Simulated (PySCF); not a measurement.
CH$_{3}$F$_{3}$OSi (SMILES CO[Si](F)(F)F)

```xyz
9

Si    1.2455   -0.2078   -0.1442
F     1.7283    1.3134   -0.0718
F     1.4945   -0.8348    1.3039
O    -0.2992   -0.3331   -0.5938
C    -1.4220    0.1658    0.0990
F     2.1494   -0.9796   -1.2009
H    -1.3720    1.2616    0.2079
H    -2.3201   -0.0875   -0.4803
H    -1.5092   -0.2885    1.0994
```

Geometry: PBE0-D3(BJ)/def2-SVP.

Method: PBE0/pcSseg-2, SCF density, gas phase, non-relativistic in PySCF.

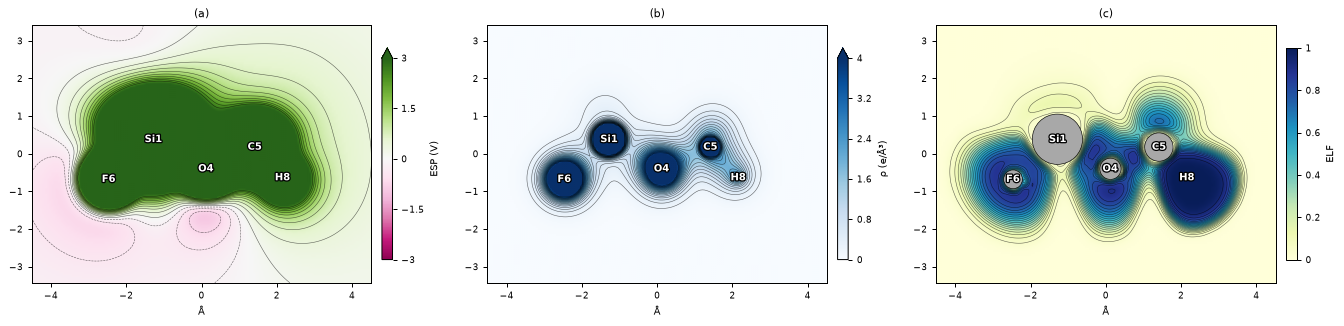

Figure 1. (a) molecular electrostatic potential; (b) total electron density; (c) electron localisation function on the plane of atoms O4, C5 and H8. Grey discs cover the atomic cores in the ELF map.

### What do the fields say about this system?

The plane passes through Si, O, C, F and H nuclei. C–O (1.41 Å): ρ at the midpoint is about 2 e/Å³, with its minimum of 1.7 e/Å³ about 0.5 Å from C; the ELF peaks at about 0.85 between the atoms; a shared but strongly polarised pair. Si–F (1.59 Å): the density is about 1.2 e/Å³ at the midpoint; the ELF peaks at about 0.85 in the valence shell of F, 0.6 Å from its nucleus, and is about 0.60 at the midpoint. Si–O (1.61 Å): ρ at the midpoint is about 1.3 e/Å³; the ELF peaks at about 0.85 between the atoms: a short, strongly polar bond. C–H (1.10 Å): ρ at the midpoint is about 2 e/Å³; the ELF climbs to about 1 towards the hydrogen, as it does in any bond to H: an ordinary covalent bond to hydrogen. The ELF also peaks beside F6 and O4, away from the bonds: lone-pair regions. In this plane, outside the dense part of the molecule, the potential is most negative (−0.9 V) near O4.

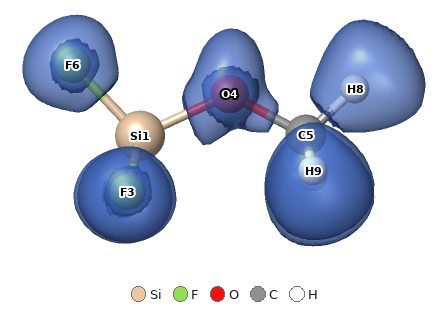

Figure 2. Isosurface of the electron localisation function at 0.75 (blue), seen from one side. Core shells and regions of very low density are left out.

### Where are the electrons localised?

The ELF exceeds this value in three regions around hydrogen nuclei, one region on O in which the atom's valence shell and bonds are merged and three regions wrapped around F (its lone pairs, merged into a ring or cap).

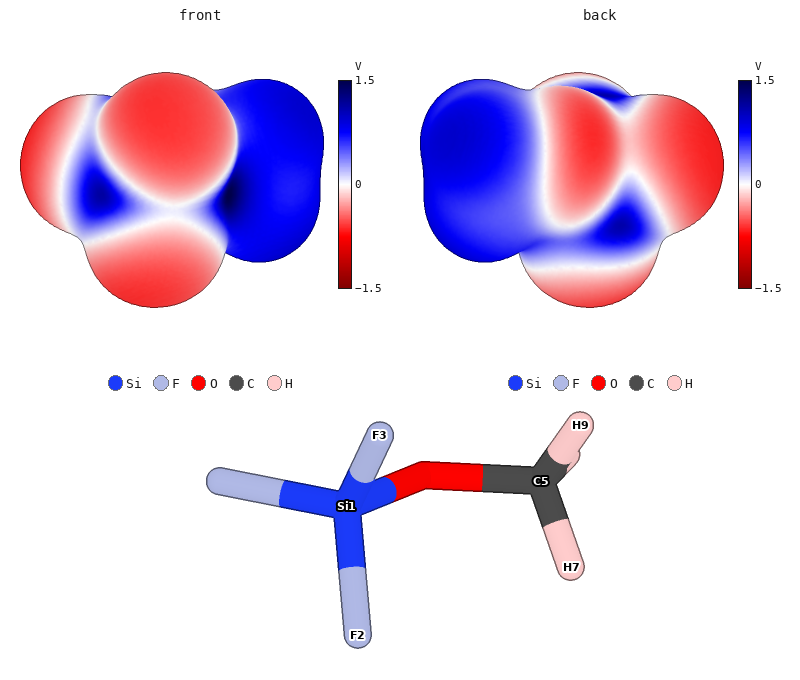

Figure 3. The electrostatic potential painted on the density surface at 0.001 e/bohr³, seen from the front and from behind; the colour scale runs from red (negative) to blue (positive). The bare structure is drawn below in the same view.

### Where is the surface potential most negative and most positive?

The most negative region (about −0.7 V) lies over O4 and F6, the most positive (about +1.3 V) over Si1.

The PBE0/pcSseg-2 NMR shielding run behind this (9 atoms in its input) took 36 s on one thread of Arm Neoverse V1, with a peak memory of 0.94 GiB. The host was shared with other jobs.
